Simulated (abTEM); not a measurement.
# KCl along [001]: contrast against defocus

KCl in the cubic space group Pm3̄m; a = 3.819 Å. Simulated picture (abTEM, multislice) for a parallel beam of 200 keV electrons through 19 Å of crystal, with a spherical aberration of −8.0 µm and a 35 mrad aperture. Underfocus counts as positive. On the right, the intensity at the marked columns in five pictures at separate settings of the focus.

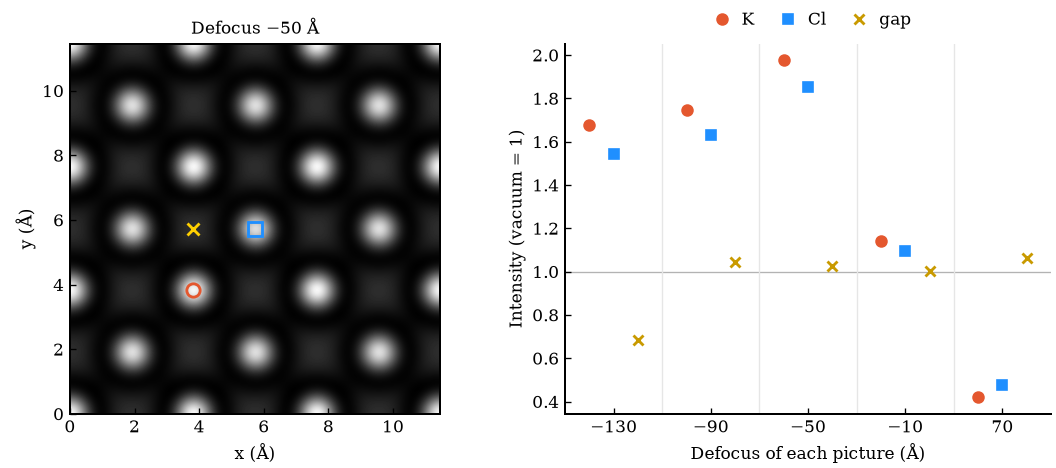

The K column is dark at a defocus of 70 Å (0.42 of the vacuum level) and bright at −50 Å (1.98). So a spot's brightness alone doesn't tell whether an atom sits there. In the picture shown, the darkest of these places is the gap between the columns (1.02) and the brightest the K column (1.98). KCl normally takes another structure (Fm3̄m).

Cost of the run (abTEM, HRTEM image, KCl): 7.9 s of wall time on 1 thread of Arm Neoverse N1, shared host.
